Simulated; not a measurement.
SnH$_{3}$ClO: molecular dynamics (part 1 of 3)

System: SnH$_{3}$ClO.
Method: RKS r2SCAN-D4/def2-SVP.

It belongs to a series of runs on one base structure; here: dynamics from the highest image of the converged band.

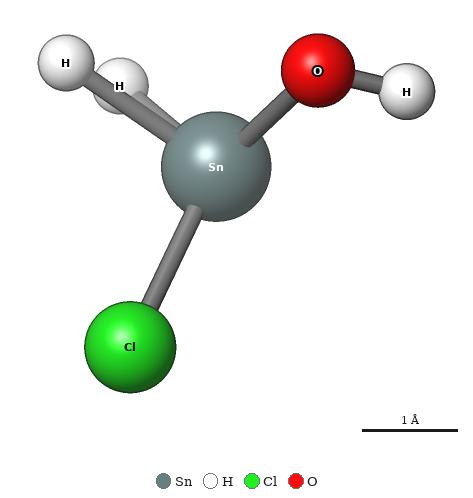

Figure 1. The structure as given in the input (ball-and-stick view, seen at a tilt). Sticks mark near contacts. Bond lengths as drawn: Cl–Sn 2.37 Å, H–O 0.97 Å, H–Sn 1.70 to 1.94 Å and O–Sn 2.00 Å.

Input
```yaml
crystal:
  periodic: [false, false, false]
  atoms:
    - { symbol: Sn, position_ang: [0.268248, -0.14673, -0.30591] }
    - { symbol: H, position_ang: [0.785067, 0.244972, 1.525896] }
    - { symbol: H, position_ang: [1.796805, -0.073305, 0.44406] }
    - { symbol: Cl, position_ang: [-0.912649, 1.883872, -0.581503] }
    - { symbol: O, position_ang: [-1.042712, -1.54109, 0.264243] }
    - { symbol: H, position_ang: [-1.272359, -2.06552, -0.518988] }
basis:
  gaussian: { orbitals: def2-SVP }
hamiltonian:
  xc: r2scan
  dispersion: d4
md:
  timestep: 0.5
  n_steps: 200
  ensemble: nve
  temperature: 100.0
  initial_velocities: maxwell_boltzmann
  seed: 6590
```

Launched with:
```bash
dft run input.yaml --threads 2 --pin off --max-ram 3072MiB --backend cpu --events-out ev --progress --plain --runs-dir out
```

Output
```
Engine: dft, x86_64-unknown-linux-gnu
Functional definition: r2SCAN
  parameter k0 = 0.174
  parameter k1 = 0.065
  parameter a1 = 4.9479
  exchange = r2scan_x(k0 = k0, k1 = k1, a1 = a1)
  correlation = r2scan_c
803 factors; their error is unknown
mean field evaluation 1: about -20437.2826 eV, gradient 5.4e1 eV
mean field evaluation 2: about -20345.8865 eV, gradient 1.7e2 eV
mean field evaluation 4: about -20439.7517 eV, gradient 2.6e1 eV
mean field evaluation 8: about -20443.1557 eV, gradient 1.8e-1 eV
mean field evaluation 16: about -20443.1334 eV, gradient 2.5e-4 eV
mean field -20443.13341546 eV, -751.2712961646 hartree, gradient 2.8e-5 eV, S^2 0.000000; 0 other end points of the search recorded, 0 dependent functions left out
the calculation of the forces begins
reference -20443.13342519 eV, -751.2712965222 hartree; 25, 25 occupied and 48, 48 virtual orbitals, 803 factors
md step     0: t =     0.00 fs  T =   100.0 K  F+E_penalty+E_count = -20443.15954579 eV  E_kin = 0.051704 eV  conserved = -20443.10784179 eV  (28 SCF iters)
these checks for a lower state are left out or cut short: starts, cluster_reference, orbital_swaps, neighbouring_geometries, increment
803 factors; their error is unknown
mean field -20443.13225866 eV, -751.2712536531 hartree, gradient 1.6e-5 eV, S^2 0.000000; 0 other end points of the search recorded, 0 dependent functions left out
the calculation of the forces begins
reference -20443.13226839 eV, -751.2712540105 hartree; 25, 25 occupied and 48, 48 virtual orbitals, 803 factors
md step     1: t =     0.50 fs  T =    97.9 K  F+E_penalty+E_count = -20443.15841167 eV  E_kin = 0.050595 eV  conserved = -20443.10781708 eV  (33 SCF iters)
[... from here on the SCF iterations and repeated set-up lines of each step are left out, up to the last step ...]
md step     2: t =     1.00 fs  T =    91.5 K  F+E_penalty+E_count = -20443.15500662 eV  E_kin = 0.047293 eV  conserved = -20443.10771372 eV  (33 SCF iters)
md step     3: t =     1.50 fs  T =    83.9 K  F+E_penalty+E_count = -20443.15095601 eV  E_kin = 0.043373 eV  conserved = -20443.10758281 eV  (33 SCF iters)
md step     4: t =     2.00 fs  T =    78.9 K  F+E_penalty+E_count = -20443.14828103 eV  E_kin = 0.040781 eV  conserved = -20443.10750021 eV  (33 SCF iters)
md step     5: t =     2.50 fs  T =    78.8 K  F+E_penalty+E_count = -20443.14824748 eV  E_kin = 0.040731 eV  conserved = -20443.10751658 eV  (33 SCF iters)
md step     6: t =     3.00 fs  T =    83.1 K  F+E_penalty+E_count = -20443.15060701 eV  E_kin = 0.042988 eV  conserved = -20443.10761937 eV  (33 SCF iters)
md step     7: t =     3.50 fs  T =    89.0 K  F+E_penalty+E_count = -20443.15378433 eV  E_kin = 0.046042 eV  conserved = -20443.10774249 eV  (33 SCF iters)
md step     8: t =     4.00 fs  T =    92.9 K  F+E_penalty+E_count = -20443.15587057 eV  E_kin = 0.048056 eV  conserved = -20443.10781421 eV  (33 SCF iters)
md step     9: t =     4.50 fs  T =    92.7 K  F+E_penalty+E_count = -20443.15572066 eV  E_kin = 0.047920 eV  conserved = -20443.10780055 eV  (33 SCF iters)
md step    10: t =     5.00 fs  T =    88.6 K  F+E_penalty+E_count = -20443.15349924 eV  E_kin = 0.045784 eV  conserved = -20443.10771494 eV  (33 SCF iters)
md step    11: t =     5.50 fs  T =    83.0 K  F+E_penalty+E_count = -20443.15050142 eV  E_kin = 0.042901 eV  conserved = -20443.10760006 eV  (32 SCF iters)
md step    12: t =     6.00 fs  T =    79.3 K  F+E_penalty+E_count = -20443.14850224 eV  E_kin = 0.040999 eV  conserved = -20443.10750304 eV  (32 SCF iters)
md step    13: t =     6.50 fs  T =    80.4 K  F+E_penalty+E_count = -20443.14901736 eV  E_kin = 0.041560 eV  conserved = -20443.10745729 eV  (33 SCF iters)
md step    14: t =     7.00 fs  T =    87.6 K  F+E_penalty+E_count = -20443.15276771 eV  E_kin = 0.045294 eV  conserved = -20443.10747394 eV  (33 SCF iters)
md step    15: t =     7.50 fs  T =   100.5 K  F+E_penalty+E_count = -20443.15949805 eV  E_kin = 0.051958 eV  conserved = -20443.10753969 eV  (33 SCF iters)
md step    16: t =     8.00 fs  T =   117.2 K  F+E_penalty+E_count = -20443.16819272 eV  E_kin = 0.060574 eV  conserved = -20443.10761856 eV  (32 SCF iters)
md step    17: t =     8.50 fs  T =   135.4 K  F+E_penalty+E_count = -20443.17765177 eV  E_kin = 0.069992 eV  conserved = -20443.10766021 eV  (30 SCF iters)
md step    18: t =     9.00 fs  T =   154.1 K  F+E_penalty+E_count = -20443.18728334 eV  E_kin = 0.079666 eV  conserved = -20443.10761712 eV  (33 SCF iters)
md step    19: t =     9.50 fs  T =   174.8 K  F+E_penalty+E_count = -20443.19782762 eV  E_kin = 0.090358 eV  conserved = -20443.10746981 eV  (33 SCF iters)
md step    20: t =    10.00 fs  T =   201.9 K  F+E_penalty+E_count = -20443.21163150 eV  E_kin = 0.104387 eV  conserved = -20443.10724449 eV  (32 SCF iters)
md step    21: t =    10.50 fs  T =   242.2 K  F+E_penalty+E_count = -20443.23222374 eV  E_kin = 0.125221 eV  conserved = -20443.10700318 eV  (32 SCF iters)
md step    22: t =    11.00 fs  T =   302.8 K  F+E_penalty+E_count = -20443.26336988 eV  E_kin = 0.156570 eV  conserved = -20443.10679939 eV  (32 SCF iters)
md step    23: t =    11.50 fs  T =   390.0 K  F+E_penalty+E_count = -20443.30827882 eV  E_kin = 0.201650 eV  conserved = -20443.10662898 eV  (32 SCF iters)
md step    24: t =    12.00 fs  T =   509.2 K  F+E_penalty+E_count = -20443.36968331 eV  E_kin = 0.263262 eV  conserved = -20443.10642156 eV  (31 SCF iters)
md step    25: t =    12.50 fs  T =   666.9 K  F+E_penalty+E_count = -20443.45092166 eV  E_kin = 0.344835 eV  conserved = -20443.10608692 eV  (32 SCF iters)
md step    26: t =    13.00 fs  T =   873.7 K  F+E_penalty+E_count = -20443.55734439 eV  E_kin = 0.451750 eV  conserved = -20443.10559453 eV  (32 SCF iters)
md step    27: t =    13.50 fs  T =  1144.6 K  F+E_penalty+E_count = -20443.69687161 eV  E_kin = 0.591794 eV  conserved = -20443.10507790 eV  (31 SCF iters, 3 dispersion substeps)
md step    28: t =    14.00 fs  T =  1495.2 K  F+E_penalty+E_count = -20443.87812841 eV  E_kin = 0.773101 eV  conserved = -20443.10502747 eV  (30 SCF iters, 3 dispersion substeps)
md step    29: t =    14.50 fs  T =  1927.7 K  F+E_penalty+E_count = -20444.10336653 eV  E_kin = 0.996715 eV  conserved = -20443.10665186 eV  (30 SCF iters, 3 dispersion substeps)
md step    30: t =    15.00 fs  T =  2397.7 K  F+E_penalty+E_count = -20444.35192876 eV  E_kin = 1.239710 eV  conserved = -20443.11221874 eV  (30 SCF iters, 3 dispersion substeps)
md step    31: t =    15.50 fs  T =  2759.5 K  F+E_penalty+E_count = -20444.55075943 eV  E_kin = 1.426792 eV  conserved = -20443.12396761 eV  (31 SCF iters, 3 dispersion substeps)
md step    32: t =    16.00 fs  T =  2745.2 K  F+E_penalty+E_count = -20444.55585464 eV  E_kin = 1.419400 eV  conserved = -20443.13645465 eV  (29 SCF iters, 3 dispersion substeps)
md step    33: t =    16.50 fs  T =  2211.9 K  F+E_penalty+E_count = -20444.26616497 eV  E_kin = 1.143665 eV  conserved = -20443.12249983 eV  (30 SCF iters, 3 dispersion substeps)
md step    34: t =    17.00 fs  T =  1752.0 K  F+E_penalty+E_count = -20443.98667264 eV  E_kin = 0.905830 eV  conserved = -20443.08084258 eV  (30 SCF iters, 3 dispersion substeps)
md step    35: t =    17.50 fs  T =  2260.3 K  F+E_penalty+E_count = -20444.27076830 eV  E_kin = 1.168649 eV  conserved = -20443.10211947 eV  (30 SCF iters, 3 dispersion substeps)
md step    36: t =    18.00 fs  T =  3312.9 K  F+E_penalty+E_count = -20444.85041007 eV  E_kin = 1.712926 eV  conserved = -20443.13748395 eV  (28 SCF iters, 3 dispersion substeps)
md step    37: t =    18.50 fs  T =  3945.9 K  F+E_penalty+E_count = -20445.17445011 eV  E_kin = 2.040200 eV  conserved = -20443.13425028 eV  (28 SCF iters, 3 dispersion substeps)
md step    38: t =    19.00 fs  T =  3996.0 K  F+E_penalty+E_count = -20445.18704142 eV  E_kin = 2.066073 eV  conserved = -20443.12096815 eV  (31 SCF iters, 3 dispersion substeps)
md step    39: t =    19.50 fs  T =  3732.6 K  F+E_penalty+E_count = -20445.04215562 eV  E_kin = 1.929917 eV  conserved = -20443.11223852 eV  (30 SCF iters, 3 dispersion substeps)
md step    40: t =    20.00 fs  T =  3386.3 K  F+E_penalty+E_count = -20444.85879636 eV  E_kin = 1.750866 eV  conserved = -20443.10793077 eV  (30 SCF iters, 3 dispersion substeps)
md step    41: t =    20.50 fs  T =  3084.8 K  F+E_penalty+E_count = -20444.70098386 eV  E_kin = 1.594958 eV  conserved = -20443.10602583 eV  (30 SCF iters, 3 dispersion substeps)
md step    42: t =    21.00 fs  T =  2888.9 K  F+E_penalty+E_count = -20444.59885996 eV  E_kin = 1.493678 eV  conserved = -20443.10518154 eV  (31 SCF iters, 3 dispersion substeps)
md step    43: t =    21.50 fs  T =  2826.5 K  F+E_penalty+E_count = -20444.56608883 eV  E_kin = 1.461401 eV  conserved = -20443.10468785 eV  (31 SCF iters, 3 dispersion substeps)
md step    44: t =    22.00 fs  T =  2913.0 K  F+E_penalty+E_count = -20444.61046234 eV  E_kin = 1.506115 eV  conserved = -20443.10434767 eV  (30 SCF iters, 3 dispersion substeps)
md step    45: t =    22.50 fs  T =  3157.7 K  F+E_penalty+E_count = -20444.73702513 eV  E_kin = 1.632653 eV  conserved = -20443.10437195 eV  (30 SCF iters, 3 dispersion substeps)
md step    46: t =    23.00 fs  T =  3557.5 K  F+E_penalty+E_count = -20444.94486535 eV  E_kin = 1.839369 eV  conserved = -20443.10549595 eV  (31 SCF iters, 3 dispersion substeps)
md step    47: t =    23.50 fs  T =  4074.8 K  F+E_penalty+E_count = -20445.21611126 eV  E_kin = 2.106811 eV  conserved = -20443.10930028 eV  (30 SCF iters, 3 dispersion substeps)
md step    48: t =    24.00 fs  T =  4588.7 K  F+E_penalty+E_count = -20445.49108439 eV  E_kin = 2.372566 eV  conserved = -20443.11851846 eV  (29 SCF iters, 3 dispersion substeps)
md step    49: t =    24.50 fs  T =  4851.2 K  F+E_penalty+E_count = -20445.64259957 eV  E_kin = 2.508264 eV  conserved = -20443.13433580 eV  (29 SCF iters, 3 dispersion substeps)
md step    50: t =    25.00 fs  T =  4510.5 K  F+E_penalty+E_count = -20445.47691687 eV  E_kin = 2.332128 eV  conserved = -20443.14478843 eV  (29 SCF iters, 3 dispersion substeps)
md step    51: t =    25.50 fs  T =  3572.9 K  F+E_penalty+E_count = -20444.95672115 eV  E_kin = 1.847342 eV  conserved = -20443.10937940 eV  (30 SCF iters, 3 dispersion substeps)
md step    52: t =    26.00 fs  T =  3108.6 K  F+E_penalty+E_count = -20444.67835423 eV  E_kin = 1.607268 eV  conserved = -20443.07108672 eV  (28 SCF iters, 3 dispersion substeps)
md step    53: t =    26.50 fs  T =  3853.0 K  F+E_penalty+E_count = -20445.11497673 eV  E_kin = 1.992154 eV  conserved = -20443.12282293 eV  (29 SCF iters, 3 dispersion substeps)
md step    54: t =    27.00 fs  T =  4752.9 K  F+E_penalty+E_count = -20445.60239840 eV  E_kin = 2.457456 eV  conserved = -20443.14494226 eV  (28 SCF iters, 3 dispersion substeps)
md step    55: t =    27.50 fs  T =  4965.2 K  F+E_penalty+E_count = -20445.69778268 eV  E_kin = 2.567212 eV  conserved = -20443.13057029 eV  (27 SCF iters, 3 dispersion substeps)
md step    56: t =    28.00 fs  T =  4645.8 K  F+E_penalty+E_count = -20445.51840645 eV  E_kin = 2.402084 eV  conserved = -20443.11632242 eV  (28 SCF iters, 3 dispersion substeps)
md step    57: t =    28.50 fs  T =  4137.9 K  F+E_penalty+E_count = -20445.24780159 eV  E_kin = 2.139437 eV  conserved = -20443.10836460 eV  (30 SCF iters, 3 dispersion substeps)
md step    58: t =    29.00 fs  T =  3668.5 K  F+E_penalty+E_count = -20445.00188607 eV  E_kin = 1.896779 eV  conserved = -20443.10510728 eV  (30 SCF iters, 3 dispersion substeps)
md step    59: t =    29.50 fs  T =  3342.8 K  F+E_penalty+E_count = -20444.83233458 eV  E_kin = 1.728362 eV  conserved = -20443.10397306 eV  (30 SCF iters, 3 dispersion substeps)
md step    60: t =    30.00 fs  T =  3199.5 K  F+E_penalty+E_count = -20444.75795599 eV  E_kin = 1.654284 eV  conserved = -20443.10367154 eV  (31 SCF iters, 3 dispersion substeps)
md step    61: t =    30.50 fs  T =  3250.1 K  F+E_penalty+E_count = -20444.78416462 eV  E_kin = 1.680452 eV  conserved = -20443.10371293 eV  (32 SCF iters, 3 dispersion substeps)
md step    62: t =    31.00 fs  T =  3492.9 K  F+E_penalty+E_count = -20444.91021812 eV  E_kin = 1.805989 eV  conserved = -20443.10422930 eV  (30 SCF iters, 3 dispersion substeps)
md step    63: t =    31.50 fs  T =  3909.6 K  F+E_penalty+E_count = -20445.12738743 eV  E_kin = 2.021409 eV  conserved = -20443.10597865 eV  (29 SCF iters, 3 dispersion substeps)
md step    64: t =    32.00 fs  T =  4442.1 K  F+E_penalty+E_count = -20445.40749882 eV  E_kin = 2.296747 eV  conserved = -20443.11075213 eV  (30 SCF iters, 3 dispersion substeps)
md step    65: t =    32.50 fs  T =  4940.1 K  F+E_penalty+E_count = -20445.67546879 eV  E_kin = 2.554220 eV  conserved = -20443.12124892 eV  (28 SCF iters, 3 dispersion substeps)
md step    66: t =    33.00 fs  T =  5121.0 K  F+E_penalty+E_count = -20445.78614192 eV  E_kin = 2.647775 eV  conserved = -20443.13836649 eV  (29 SCF iters, 3 dispersion substeps)
md step    67: t =    33.50 fs  T =  4626.7 K  F+E_penalty+E_count = -20445.53625408 eV  E_kin = 2.392177 eV  conserved = -20443.14407699 eV  (30 SCF iters, 3 dispersion substeps)
md step    68: t =    34.00 fs  T =  3637.8 K  F+E_penalty+E_count = -20444.97805914 eV  E_kin = 1.880909 eV  conserved = -20443.09715015 eV  (29 SCF iters, 3 dispersion substeps)
md step    69: t =    34.50 fs  T =  3396.0 K  F+E_penalty+E_count = -20444.83128506 eV  E_kin = 1.755843 eV  conserved = -20443.07544224 eV  (29 SCF iters, 3 dispersion substeps)
md step    70: t =    35.00 fs  T =  4303.5 K  F+E_penalty+E_count = -20445.35823533 eV  E_kin = 2.225094 eV  conserved = -20443.13314172 eV  (30 SCF iters, 3 dispersion substeps)
md step    71: t =    35.50 fs  T =  5107.0 K  F+E_penalty+E_count = -20445.78495839 eV  E_kin = 2.640536 eV  conserved = -20443.14442210 eV  (27 SCF iters, 3 dispersion substeps)
md step    72: t =    36.00 fs  T =  5174.8 K  F+E_penalty+E_count = -20445.80320071 eV  E_kin = 2.675604 eV  conserved = -20443.12759694 eV  (28 SCF iters, 3 dispersion substeps)
md step    73: t =    36.50 fs  T =  4772.8 K  F+E_penalty+E_count = -20445.58180808 eV  E_kin = 2.467709 eV  conserved = -20443.11409954 eV  (29 SCF iters, 3 dispersion substeps)
md step    74: t =    37.00 fs  T =  4239.7 K  F+E_penalty+E_count = -20445.29930114 eV  E_kin = 2.192076 eV  conserved = -20443.10722555 eV  (29 SCF iters, 3 dispersion substeps)
md step    75: t =    37.50 fs  T =  3781.9 K  F+E_penalty+E_count = -20445.05988473 eV  E_kin = 1.955415 eV  conserved = -20443.10446996 eV  (29 SCF iters, 3 dispersion substeps)
md step    76: t =    38.00 fs  T =  3488.7 K  F+E_penalty+E_count = -20444.90740030 eV  E_kin = 1.803815 eV  conserved = -20443.10358566 eV  (29 SCF iters, 3 dispersion substeps)
md step    77: t =    38.50 fs  T =  3391.3 K  F+E_penalty+E_count = -20444.85688396 eV  E_kin = 1.753425 eV  conserved = -20443.10345937 eV  (29 SCF iters, 3 dispersion substeps)
md step    78: t =    39.00 fs  T =  3495.4 K  F+E_penalty+E_count = -20444.91099010 eV  E_kin = 1.807266 eV  conserved = -20443.10372376 eV  (30 SCF iters, 3 dispersion substeps)
md step    79: t =    39.50 fs  T =  3792.5 K  F+E_penalty+E_count = -20445.06549480 eV  E_kin = 1.960877 eV  conserved = -20443.10461811 eV  (30 SCF iters, 3 dispersion substeps)
md step    80: t =    40.00 fs  T =  4252.1 K  F+E_penalty+E_count = -20445.30568141 eV  E_kin = 2.198529 eV  conserved = -20443.10715237 eV  (29 SCF iters, 3 dispersion substeps)
md step    81: t =    40.50 fs  T =  4792.5 K  F+E_penalty+E_count = -20445.59142653 eV  E_kin = 2.477917 eV  conserved = -20443.11350954 eV  (29 SCF iters, 3 dispersion substeps)
md step    82: t =    41.00 fs  T =  5221.6 K  F+E_penalty+E_count = -20445.82624218 eV  E_kin = 2.699799 eV  conserved = -20443.12644363 eV  (29 SCF iters, 3 dispersion substeps)
md step    83: t =    41.50 fs  T =  5209.5 K  F+E_penalty+E_count = -20445.83712376 eV  E_kin = 2.693534 eV  conserved = -20443.14358964 eV  (30 SCF iters, 3 dispersion substeps)
md step    84: t =    42.00 fs  T =  4467.1 K  F+E_penalty+E_count = -20445.44537920 eV  E_kin = 2.309694 eV  conserved = -20443.13568535 eV  (29 SCF iters, 3 dispersion substeps)
md step    85: t =    42.50 fs  T =  3550.0 K  F+E_penalty+E_count = -20444.91341620 eV  E_kin = 1.835483 eV  conserved = -20443.07793285 eV  (27 SCF iters, 3 dispersion substeps)
md step    86: t =    43.00 fs  T =  3744.6 K  F+E_penalty+E_count = -20445.02922744 eV  E_kin = 1.936121 eV  conserved = -20443.09310600 eV  (29 SCF iters, 3 dispersion substeps)
md step    87: t =    43.50 fs  T =  4769.2 K  F+E_penalty+E_count = -20445.60934110 eV  E_kin = 2.465847 eV  conserved = -20443.14349401 eV  (30 SCF iters, 3 dispersion substeps)
md step    88: t =    44.00 fs  T =  5339.1 K  F+E_penalty+E_count = -20445.90045168 eV  E_kin = 2.760526 eV  conserved = -20443.13992617 eV  (29 SCF iters, 3 dispersion substeps)
md step    89: t =    44.50 fs  T =  5203.5 K  F+E_penalty+E_count = -20445.81293607 eV  E_kin = 2.690425 eV  conserved = -20443.12251079 eV  (30 SCF iters, 3 dispersion substeps)
```

Timing: the r2SCAN-D4/def2-SVP dynamics run behind this (6 atoms in its input) took 3 min of wall time on 2 threads of Intel Xeon 6975P-C (Granite Rapids), with a peak memory of 0.16 GiB. The host was shared, so the time is rough. The program was a development build.
